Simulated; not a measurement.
# BeCd: a trial structure relaxed

Aim: relax BeCd from this start, FeSi (B20) type (P2_13, No. 198), and see where it ends.

Method: DFT PBE, scalar-relativistic, plane waves, PAW.

## Step 1: The system as given

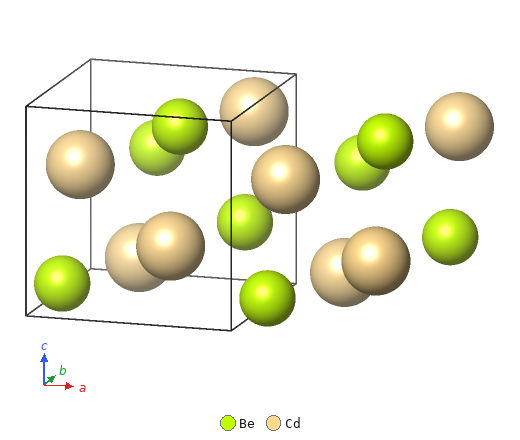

Start, viewed slightly off an axis; beryllium green, cadmium orange. 2×1×1 cells are drawn.

As a file:

```
Be Cd
1.0
     4.87732    0.00000    0.00000
     0.00000    4.87732    0.00000
     0.00000    0.00000    4.87732
Be Cd
4 4
Cartesian
  0.6536 0.6536 0.6536
  1.7851 4.2238 3.0922
  3.0922 1.7851 4.2238
  4.2238 3.0922 1.7851
  4.1189 4.1189 4.1189
  3.1971 0.7584 1.6802
  1.6802 3.1971 0.7584
  0.7584 1.6802 3.1971
```

## Step 2: Probe: one point at the start

File input.yaml:

```yaml
crystal:
  lattice:
    - [4.8773166843, 0.0, 0.0]
    - [0.0, 4.8773166843, 0.0]
    - [0.0, 0.0, 4.8773166843]
  atoms:
    - { symbol: Be, position: [0.134, 0.134, 0.134] }
    - { symbol: Be, position: [0.366, 0.866, 0.634] }
    - { symbol: Be, position: [0.634, 0.366, 0.866] }
    - { symbol: Be, position: [0.866, 0.634, 0.366] }
    - { symbol: Cd, position: [0.8445, 0.8445, 0.8445] }
    - { symbol: Cd, position: [0.6555, 0.1555, 0.3445] }
    - { symbol: Cd, position: [0.3445, 0.6555, 0.1555] }
    - { symbol: Cd, position: [0.1555, 0.3445, 0.6555] }
basis:
  ecutwfc: 420
kpoints:
  mp_grid: { grid: [4, 4, 4] }
hamiltonian:
  xc: pbe
scf:
  occupations: { method: gaussian, width: 0.1 }
  lower_state_search: "off"
output:
  forces: true
  stress: true
  eigenvalues: true
```

Started as:

```bash
> dft run input.yaml --threads 1 --pin off --max-ram 2560MiB --backend cpu --events-out ev --progress --plain --runs-dir out
```

The program printed (excerpt; [...] marks lines left out):

```text
Warning: RAYON_NUM_THREADS=1 ignored (pool sized by the plan → 1); use --threads N
[...]
Pseudopotentials: kind: paw
Pseudopotential: Be, paw, valence charge 2, recommended cutoff 420 eV (normal), Be.paw
Pseudopotential: Cd, paw, valence charge 20, recommended cutoff 420 eV (normal), Cd.paw
Functional definition: PBE
[...]
Crystal: 8 atoms, lattice volume = 116.023 Å³
Basis set: ecut = 420 eV, 2301 PW (Γ), exchange–correlation on 72×72×72 points (8 copies of the dense FFT grid, shifted against one another)
Bands: 53, of which v1, the nominal top of the filled ones, is band 44 counted from 1 (43 counted from 0)
Symmetry: 12 space group operations
Space group: P213 (ITA 198), of the structure as read, at distance tolerance 4.9e-5 Å
k-points: 11 of 64 (time reversal used)
[...]
SCF iter   1: F=—  HF=-33384.846566 eV  |F-HF|=—  |Δ(HF+E_count)|=         —  Δρ=2.42e-3  dr2=7.43e-3  ethr=1.77e-3  ⟨swp⟩=7.6  Hψ=2238  notcnv=0  defer=1
[...]
SCF iter   6: F=-33384.845081 eV  HF=-33384.845081 eV  |F-HF|=1.96e-8  |Δ(HF+E_count)|=   3.39e-8  Δρ=5.32e-6  dr2=3.46e-8  ethr=1.14e-10  ⟨swp⟩=8.5  Hψ=2273  notcnv=0
[...]
SCF converged after 6 iterations
Free energy (F): -33384.845081 eV
[...]
E sigma→0 (E₀):  -33384.840409 eV
Entropy (-TS):   -0.009344 eV (-1.168 meV/atom)
Fermi energy:    13.673484 eV
[...]
--- Forces (eV/Å), atoms counted from 1 ---
  atom   1  Be     0.26455870     0.26455870     0.26455870
  atom   2  Be    -0.26455870    -0.26455870     0.26455870
  atom   3  Be     0.26455870    -0.26455870    -0.26455870
  atom   4  Be    -0.26455870     0.26455870    -0.26455870
  atom   5  Cd     0.03098009     0.03098009     0.03098009
  atom   6  Cd    -0.03098009    -0.03098009     0.03098009
  atom   7  Cd     0.03098009    -0.03098009    -0.03098009
  atom   8  Cd    -0.03098009     0.03098009    -0.03098009
[...]
--- Stress (GPa, compression-positive) ---
        4.748150       0.000000      -0.000000
        0.000000       4.748150       0.000000
       -0.000000      -0.000000       4.748150
  P = ⅓ Tr σ = 4.7481 GPa (47.481 kbar)
--- Band table (eV; the first three rows and the last of 11) ---
[...]
```

It took 8.7 s on 1 thread of Intel Xeon Platinum 8259CL at 2.50GHz (Skylake/Cascade Lake), shared host; peak memory 0.4 GiB.

From the probe: pressure 4.7 GPa, largest force 0.46 eV/Å, gap on this mesh none (metal). With stress or forces this large, a rough relaxation on a coarse mesh goes ahead of the careful one.

## Step 3: Coarse relaxation

input.yaml: that of step 2 with these lines changed.

```diff
@@ -27 +27,6 @@
   eigenvalues: true
+relax:
+  adjacent_minimum: "off"
+  f_tol: 0.04
+  max_steps: 70
+  cell: { stress_tol: 0.4 }
```

Started as:

```bash
> dft run input.yaml --threads 1 --pin off --max-ram 2560MiB --backend cpu --events-out ev --progress --plain --runs-dir out
```

The program printed:

```text
Warning: RAYON_NUM_THREADS=1 ignored (pool sized by the plan → 1); use --threads N
Engine: dft, x86_64-unknown-linux-gnu
Pseudopotentials: kind: paw
Pseudopotential: Be, paw, valence charge 2, recommended cutoff 420 eV (normal), Be.paw
Pseudopotential: Cd, paw, valence charge 20, recommended cutoff 420 eV (normal), Cd.paw
Functional definition: PBE
  parameter kappa = 0.804
  parameter beta = 0.06672455060314922
  exchange = pbe_x(kappa = kappa, mu = beta*pi^2/3)
  correlation = pbe_c(beta = beta)
Crystal: 8 atoms, lattice volume = 116.023 Å³
Basis set: ecut = 420 eV, 2301 PW (Γ), exchange–correlation on 72×72×72 points (8 copies of the dense FFT grid, shifted against one another)
Bands: 53, of which v1, the nominal top of the filled ones, is band 44 counted from 1 (43 counted from 0)
Symmetry: 12 space group operations
Space group: P213 (ITA 198), of the structure as read, at distance tolerance 4.9e-5 Å
k-points: 11 of 64 (time reversal used)
Non-local potential: Be, projectors of the file, l = 0: 2, l = 1: 2, l = 2: 1
Non-local potential: Cd, projectors of the file, l = 0: 3, l = 1: 2, l = 2: 2, l = 3: 1
PAW form: soft (Blöchl's): semilocal exchange-correlation on the pseudo side does not see the compensation charge
PAW one-centre angular grid: Be, 110 points (default); XC on 64 Gauss nodes
PAW one-centre angular grid: Cd, 590 points (default); XC on 64 Gauss nodes
Initial density: superposition of atomic densities (neutral atoms: chi_scale 0, normalization atom), corrected by the library's trained network
Initial wavefunctions: pseudopotential atomic-orbital guess
Functional: x = pbe(κ = 0.804, μ = 0.2195149727645171), c = pbe(β = 0.06672455060314922)
SCF iter   1: F=—  HF=-33384.846566 eV  |F-HF|=—  |Δ(HF+E_count)|=         —  Δρ=2.42e-3  dr2=7.43e-3  ethr=1.77e-3  ⟨swp⟩=7.6  Hψ=2238  notcnv=0  defer=1
preconditioner: auto → Kerker (q_TF=auto, 2.605 Å⁻¹)  [metal: Δε(μ)=0.097 eV  Ē_g=11.136 eV  σ=0.100 eV  W_gap=0.48  n_scr=32 (ndim 8)  ℏωp=25.8 eV  f_vac=0.000  D(μ)=1.85/eV (n_scr^D=6)]
SCF iter   2: F=—  HF=-33384.845845 eV  |F-HF|=—  |Δ(HF+E_count)|=   7.21e-4  Δρ=1.30e-3  dr2=2.24e-3  ethr=8.44e-6  ⟨swp⟩=2.3  Hψ=950  notcnv=0  defer=1
SCF iter   3: F=—  HF=-33384.845333 eV  |F-HF|=—  |Δ(HF+E_count)|=   5.12e-4  Δρ=3.08e-4  dr2=1.23e-4  ethr=2.54e-6  ⟨swp⟩=2.0  Hψ=854  notcnv=0  defer=1
SCF iter   4: F=—  HF=-33384.845305 eV  |F-HF|=—  |Δ(HF+E_count)|=   2.74e-5  Δρ=7.59e-5  dr2=6.08e-6  ethr=1.39e-7  ⟨swp⟩=2.6  Hψ=857  notcnv=0  defer=1
SCF iter   5: F=—  HF=-33384.845081 eV  |F-HF|=—  |Δ(HF+E_count)|=   2.24e-4  Δρ=1.84e-5  dr2=3.12e-7  ethr=6.91e-9  ⟨swp⟩=3.0  Hψ=1053  notcnv=0  defer=1
SCF iter   6: F=-33384.845081 eV  HF=-33384.845081 eV  |F-HF|=1.96e-8  |Δ(HF+E_count)|=   3.41e-8  Δρ=5.33e-6  dr2=3.47e-8  ethr=1.14e-10  ⟨swp⟩=8.3  Hψ=2278  notcnv=0
SCF 1 converged in 6 iterations: F = -33384.845081 eV  dr2 = 3.47e-8
relax step   1: F+E_penalty+E_count = -33384.84508084 eV  Δ(F+E_penalty+E_count) = +0.000e0 eV  max|allowed force component| = 2.646e-1 eV/Å  Δτ_max = 0.0000 Å  P = +4.748 GPa  Ω = 116.023 Å³  (6 SCF iters, dr2 threshold 1.00e-7 eV, accepted)
Crystal: 8 atoms, lattice volume = 124.383 Å³
Basis set: ecut = 420 eV, 2469 PW (Γ), exchange–correlation on 72×72×72 points (8 copies of the dense FFT grid, shifted against one another)
Initial density: handed on by an earlier stage of this run
Initial wavefunctions: those handed on with the density
iter 1 solved again at ethr=1.25e-4 eV; its pass at ethr=3.10e-3 eV (dr2=1.10e-1 eV) is discarded
SCF iter   1: F=—  HF=-33385.019344 eV  |F-HF|=—  |Δ(HF+E_count)|=         —  Δρ=7.40e-3  dr2=1.15e-1  ethr=1.25e-4  ⟨swp⟩=1.1  Hψ=2543  notcnv=0
preconditioner: auto → Kerker (q_TF=auto, 2.575 Å⁻¹)  [metal: Δε(μ)=0.067 eV  Ē_g=10.929 eV  σ=0.100 eV  W_gap=0.35  n_scr=32 (ndim 8)  ℏωp=24.9 eV  f_vac=0.000  D(μ)=2.27/eV (n_scr^D=18)]
SCF iter   2: F=—  HF=-33384.991292 eV  |F-HF|=—  |Δ(HF+E_count)|=   2.81e-2  Δρ=3.67e-3  dr2=3.53e-2  ethr=1.25e-4  ⟨swp⟩=2.1  Hψ=893  notcnv=0
SCF iter   3: F=—  HF=-33384.979361 eV  |F-HF|=—  |Δ(HF+E_count)|=   1.19e-2  Δρ=1.16e-3  dr2=3.92e-3  ethr=4.01e-5  ⟨swp⟩=2.0  Hψ=686  notcnv=0
SCF iter   4: F=—  HF=-33384.977981 eV  |F-HF|=—  |Δ(HF+E_count)|=   1.38e-3  Δρ=2.81e-4  dr2=1.16e-4  ethr=4.46e-6  ⟨swp⟩=2.3  Hψ=833  notcnv=0  defer=1
SCF iter   5: F=—  HF=-33384.977712 eV  |F-HF|=—  |Δ(HF+E_count)|=   2.69e-4  Δρ=8.12e-5  dr2=6.08e-6  ethr=1.32e-7  ⟨swp⟩=2.0  Hψ=898  notcnv=0  defer=1
SCF iter   6: F=-33384.977711 eV  HF=-33384.977712 eV  |F-HF|=8.31e-8  |Δ(HF+E_count)|=   4.85e-7  Δρ=1.49e-5  dr2=2.80e-7  ethr=9.09e-10  ⟨swp⟩=7.4  Hψ=2347  notcnv=0
SCF 2 converged in 6 iterations: F = -33384.977711 eV  dr2 = 2.80e-7
relax step   2: F+E_penalty+E_count = -33384.97771149 eV  Δ(F+E_penalty+E_count) = -1.326e-1 eV  max|allowed force component| = 1.708e-2 eV/Å  Δτ_max = 0.0679 Å  P = -1.589 GPa  Ω = 124.383 Å³  energy of the carried Pulay correction = -3.152e-3 eV  (6 SCF iters, dr2 threshold 8.00e-7 eV, accepted)
Crystal: 8 atoms, lattice volume = 121.964 Å³
Basis set: ecut = 420 eV, 2373 PW (Γ), exchange–correlation on 72×72×72 points (8 copies of the dense FFT grid, shifted against one another)
iter 1 solved again at ethr=7.97e-6 eV; its pass at ethr=3.10e-3 eV (dr2=7.01e-3 eV) is discarded
SCF iter   1: F=—  HF=-33384.995184 eV  |F-HF|=—  |Δ(HF+E_count)|=         —  Δρ=1.81e-3  dr2=6.63e-3  ethr=7.97e-6  ⟨swp⟩=1.9  Hψ=2456  notcnv=0
preconditioner: auto → Kerker (q_TF=auto, 2.584 Å⁻¹)  [metal: Δε(μ)=0.061 eV  Ē_g=10.832 eV  σ=0.100 eV  W_gap=0.32  n_scr=32 (ndim 8)  ℏωp=25.2 eV  f_vac=0.000  D(μ)=2.18/eV (n_scr^D=18)]
SCF iter   2: F=—  HF=-33384.993488 eV  |F-HF|=—  |Δ(HF+E_count)|=   1.70e-3  Δρ=8.19e-4  dr2=1.74e-3  ethr=7.54e-6  ⟨swp⟩=2.0  Hψ=891  notcnv=0
SCF iter   3: F=—  HF=-33384.992898 eV  |F-HF|=—  |Δ(HF+E_count)|=   5.90e-4  Δρ=2.85e-4  dr2=2.13e-4  ethr=1.98e-6  ⟨swp⟩=2.0  Hψ=668  notcnv=0
SCF iter   4: F=—  HF=-33384.992567 eV  |F-HF|=—  |Δ(HF+E_count)|=   3.31e-4  Δρ=7.02e-5  dr2=5.33e-6  ethr=2.42e-7  ⟨swp⟩=2.2  Hψ=848  notcnv=0
SCF iter   5: F=-33384.992565 eV  HF=-33384.992565 eV  |F-HF|=7.59e-8  |Δ(HF+E_count)|=   1.95e-6  Δρ=1.54e-5  dr2=2.12e-7  ethr=9.09e-10  ⟨swp⟩=6.7  Hψ=2397  notcnv=0
SCF 3 converged in 5 iterations: F = -33384.992565 eV  dr2 = 2.12e-7
relax step   3: F+E_penalty+E_count = -33384.99256473 eV  Δ(F+E_penalty+E_count) = -1.485e-2 eV  max|allowed force component| = 8.501e-3 eV/Å  Δτ_max = 0.0095 Å  P = -0.152 GPa  Ω = 121.964 Å³  energy of the carried Pulay correction = -2.263e-3 eV  (5 SCF iters, dr2 threshold 8.00e-7 eV, accepted)
Initial wavefunctions: pseudopotential atomic-orbital guess (no wavefunctions were taken with the density)
iter 1 solved again at ethr=2.49e-8 eV; its pass at ethr=3.10e-3 eV (dr2=2.19e-5 eV) is discarded
SCF iter   1: F=—  HF=-33384.995014 eV  |F-HF|=—  |Δ(HF+E_count)|=         —  Δρ=1.28e-4  dr2=3.89e-6  ethr=2.49e-8  ⟨swp⟩=3.1  Hψ=3748  notcnv=0
preconditioner: auto → Kerker (q_TF=auto, 2.584 Å⁻¹)  [metal: Δε(μ)=0.060 eV  Ē_g=10.874 eV  σ=0.100 eV  W_gap=0.31  n_scr=32 (ndim 8)  ℏωp=25.2 eV  f_vac=0.000  D(μ)=2.19/eV (n_scr^D=18)]
SCF iter   2: F=—  HF=-33384.994769 eV  |F-HF|=—  |Δ(HF+E_count)|=   2.45e-4  Δρ=5.98e-5  dr2=8.56e-7  ethr=4.42e-9  ⟨swp⟩=2.0  Hψ=938  notcnv=0
SCF iter   3: F=—  HF=-33384.994770 eV  |F-HF|=—  |Δ(HF+E_count)|=   4.30e-7  Δρ=1.72e-5  dr2=9.50e-8  ethr=9.73e-10  ⟨swp⟩=2.0  Hψ=892  notcnv=0
SCF iter   4: F=-33384.994770 eV  HF=-33384.994770 eV  |F-HF|=4.22e-10  |Δ(HF+E_count)|=   3.14e-8  Δρ=1.52e-6  dr2=2.56e-9  ethr=5.82e-12  ⟨swp⟩=3.7  Hψ=2210  notcnv=0
SCF 4 converged in 4 iterations: F = -33384.994770 eV  dr2 = 2.56e-9
relax step   4: F+E_penalty+E_count = -33384.99476969 eV  Δ(F+E_penalty+E_count) = -2.205e-3 eV  max|allowed force component| = 8.507e-3 eV/Å  Δτ_max = 0.0000 Å  P = -0.156 GPa  Ω = 121.964 Å³  stress off target by 1.56e-1 GPa  SCF on the basis re-selected at this cell (its energy is not comparable with the rows above)  (4 SCF iters)
basis re-selected at this cell: Δ(F+E_penalty+E_count) = -2.205e-3 eV, ΔP = -0.004 GPa vs the last step (what re-selecting the basis moved, of the pressure what is left beyond the Pulay correction that the steps carried, after the strain that the cell walked since its last selection, with what the two solves' SCF thresholds leave and, on support functions, any second-order correction that the steps lacked; it is no measure of the basis error at this ecutwfc). This SCF's stress stands 1.56e-1 GPa from its target on what of the cell is left free (relax.cell.stress_tol is 4.00e-1 GPa) and its largest allowed force component is 8.51e-3 eV/Å (relax.f_tol is 4.00e-2 eV/Å): within both
SCF converged after 4 iterations
Free energy (F): -33384.994770 eV
Harris-Foulkes:  -33384.994770 eV  (|F-HF|=4.22e-10)
Internal energy: -33384.983842 eV  (E = F + TS)
E sigma→0 (E₀):  -33384.989306 eV
Entropy (-TS):   -0.010927 eV (-1.366 meV/atom)
Fermi energy:    12.850033 eV
--- Per-component energies (eV) ---
  E_band       = -1686.090824
  E_kinetic    = 2088.469768
  E_local      = -13658.435553  (includes V_loc(G=0)·N_el)
  E_nonlocal   = 141.712745
  E_hartree    = 6429.346259
  E_xc         = -785.347077
  E_vxc        = -969.506023  (∫ρ·V_xc dr)
  E_paw        = -16559.463459  (= ΣΔE_a)
  E_vpaw       = -2147.028646  (= ΣTr[D̂ρ^β])
  E_aug_tail   = 0.000050  (compensation charges beyond the density's cutoff)
  E_ewald      = -11041.266576
  E_smearing   = -0.010927  (= −TS)
  E_closure    = -0.000000  (closes the sum)
  Σ components = -33384.994770   (vs F -33384.994770, Δ=0.00e0)
--- Forces (eV/Å), atoms counted from 1 ---
  atom   1  Be    -0.00523248    -0.00523248    -0.00523248
  atom   2  Be     0.00523248     0.00523248    -0.00523248
  atom   3  Be    -0.00523248     0.00523248     0.00523248
  atom   4  Be     0.00523248    -0.00523248     0.00523248
  atom   5  Cd     0.00850746     0.00850746     0.00850746
  atom   6  Cd    -0.00850746    -0.00850746     0.00850746
  atom   7  Cd     0.00850746    -0.00850746    -0.00850746
  atom   8  Cd    -0.00850746     0.00850746    -0.00850746
  max |Σ_I F_I| component: 5.20e-17 eV/Å
--- Stress (GPa, compression-positive) ---
       -0.155649      -0.000000       0.000000
       -0.000000      -0.155649      -0.000000
        0.000000      -0.000000      -0.155649
  P = ⅓ Tr σ = -0.1556 GPa (-1.556 kbar)
--- Band table (eV; the first three rows and the last of 11) ---
  k-point 0: bands = ["-90.5931", "-90.5905", "-90.5905", "-90.5905", "-51.6426", "-51.6426", "-51.6426", "-51.6386", "-51.6386", "-51.6386", "-51.6271", "-51.6271", "-51.6261", "-51.6198", "-51.6198", "-51.6198", "2.9103", "2.9306", "2.9306", "2.9306", "3.0241", "3.0241", "3.0241", "3.2411", "3.2411", "3.2411", "3.2419", "3.4533", "3.4533", "3.6474", "3.6474", "3.6474", "3.8523", "3.8523", "3.8523", "4.0082", "4.0082", "9.0251", "9.0251", "9.0251", "9.7824", "9.7824", "9.7824", "14.5183", "14.5183", "14.9173", "14.9173", "14.9173", "15.1945", "15.1945", "15.1945", "16.9790", "17.0178"]
  k-point 1: bands = ["-90.5928", "-90.5912", "-90.5904", "-90.5902", "-51.6445", "-51.6435", "-51.6431", "-51.6406", "-51.6380", "-51.6326", "-51.6280", "-51.6262", "-51.6251", "-51.6210", "-51.6206", "-51.6202", "2.8745", "2.9231", "2.9233", "2.9866", "2.9970", "3.1490", "3.1494", "3.2214", "3.3154", "3.3358", "3.3653", "3.3999", "3.4938", "3.4990", "3.6361", "3.6642", "3.7801", "3.9149", "3.9653", "4.0023", "4.0098", "6.6488", "9.3560", "9.5394", "9.9140", "10.0157", "12.0882", "12.8566", "13.0253", "13.1851", "13.6879", "15.6160", "15.7661", "15.8292", "16.3220", "17.2900", "17.4492"]
  k-point 2: bands = ["-90.5921", "-90.5921", "-90.5902", "-90.5902", "-51.6445", "-51.6445", "-51.6434", "-51.6434", "-51.6325", "-51.6325", "-51.6271", "-51.6271", "-51.6221", "-51.6221", "-51.6220", "-51.6220", "2.8437", "2.8437", "3.0354", "3.0354", "3.0649", "3.0649", "3.1627", "3.1627", "3.2874", "3.2874", "3.5493", "3.5493", "3.5907", "3.5907", "3.6792", "3.6792", "3.7924", "3.7924", "4.0577", "4.0577", "4.7022", "4.7022", "9.8352", "9.8352", "10.8887", "10.8887", "11.0646", "11.0646", "12.2192", "12.2192", "16.0456", "16.0456", "16.3112", "16.3112", "16.6347", "16.6347", "17.4200"]
  k-point 10: bands = ["-90.5911", "-90.5911", "-90.5911", "-90.5911", "-51.6443", "-51.6443", "-51.6443", "-51.6443", "-51.6303", "-51.6303", "-51.6303", "-51.6303", "-51.6213", "-51.6213", "-51.6213", "-51.6213", "3.0683", "3.0683", "3.0683", "3.0683", "3.0867", "3.0867", "3.0867", "3.0867", "3.2778", "3.2778", "3.2778", "3.2778", "3.7613", "3.7613", "3.7613", "3.7613", "3.8303", "3.8303", "3.8303", "3.8303", "7.5478", "7.5478", "7.5478", "7.5478", "8.2598", "8.2598", "8.2598", "8.2598", "17.5454", "17.5454", "17.5454", "17.5454", "17.6412", "17.6412", "17.6412", "17.6412", "19.5722"]
--- Relaxed structure (3 steps of the walk, 3 accepted, 1 SCFs on fresh bases) ---
  F+E_penalty+E_count = -33384.99476969 eV   max|allowed force component| = 8.507e-3 eV/Å   (the final SCF, on the basis selected at the relaxed cell)
  cell:  # Å, volume = 121.9645 Å³
    - [4.959194080020245, -1.0271626370065262e-33, -1.925929944387236e-33]
    - [2.054325274013051e-33, 4.959194080020245, -2.5679065925163143e-34]
    - [1.925929944387236e-33, -2.5679065925163143e-34, 4.959194080020245]
  atoms:
    - { symbol: Be, position: [0.1431598277126096, 0.1431598277126096, 0.1431598277126096] }
    - { symbol: Be, position: [0.35684017228739034, 0.8568401722873905, 0.6431598277126096] }
    - { symbol: Be, position: [0.6431598277126096, 0.35684017228739034, 0.8568401722873905] }
    - { symbol: Be, position: [0.8568401722873905, 0.6431598277126096, 0.35684017228739034] }
    - { symbol: Cd, position: [0.8474711514195458, 0.8474711514195458, 0.8474711514195458] }
    - { symbol: Cd, position: [0.652528848580454, 0.15252884858045407, 0.3474711514195458] }
    - { symbol: Cd, position: [0.3474711514195458, 0.652528848580454, 0.15252884858045407] }
    - { symbol: Cd, position: [0.15252884858045407, 0.3474711514195458, 0.652528848580454] }
```

Wall time 31 s (1 thread of Intel Xeon Platinum 8259CL at 2.50GHz (Skylake/Cascade Lake), shared host); peak memory 0.42 GiB.

Step by step:

| step | E - E(step 1) (eV/cell) | largest force component (eV/Å) | pressure (GPa) | volume (Å³) |
| --- | --- | --- | --- | --- |
| 1 | 0.0000 | 0.2646 | 4.75 | 116.02 |
| 2 | -0.1326 | 0.0171 | -1.59 | 124.38 |
| 3 | -0.1475 | 0.0085 | -0.15 | 121.96 |
| 4 | -0.1497 | 0.0085 | -0.16 | 121.96 |

Step 1 is the start. Step 4 repeats the geometry before it on a plane-wave basis chosen anew for that cell, so its energy need not be comparable with the rows above.

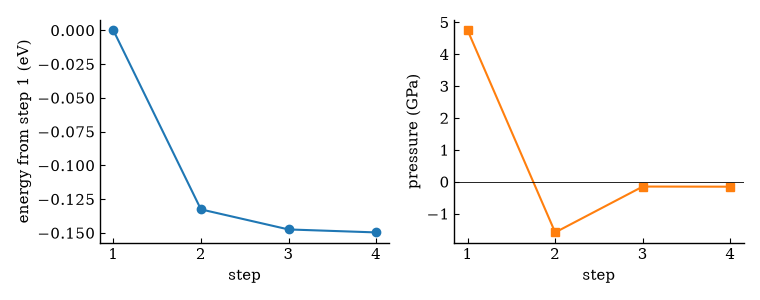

Energy and pressure along the relaxation.

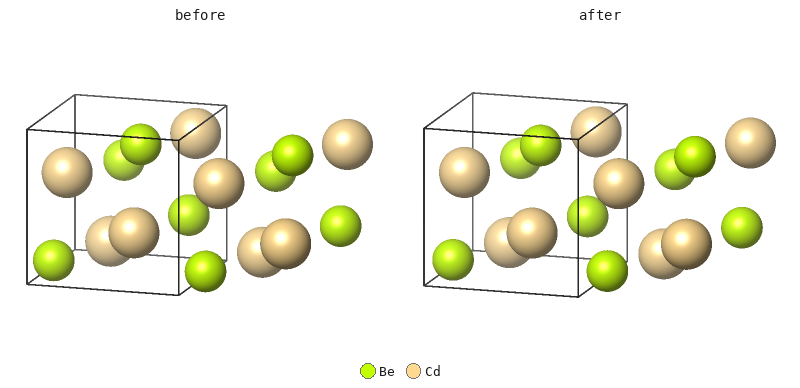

The structure before (left) and after (right) the relaxation, drawn at the same scale.

|  | before | after | change |
| --- | --- | --- | --- |
| a (Å) | 4.877 | 4.959 | +1.7 % |
| b (Å) | 4.877 | 4.959 | +1.7 % |
| c (Å) | 4.877 | 4.959 | +1.7 % |
| volume (Å³/atom) | 14.50 | 15.25 | +5.1 % |
| shortest distance (Å) | 2.446 | 2.540 | +3.9 % |
| space group (0.01 Å) | P2_13 | P2_13 | same |

The run keeps the 12 symmetry operations of the start, so it could not have lowered the symmetry.

(Part 1 of 2 ends here.)
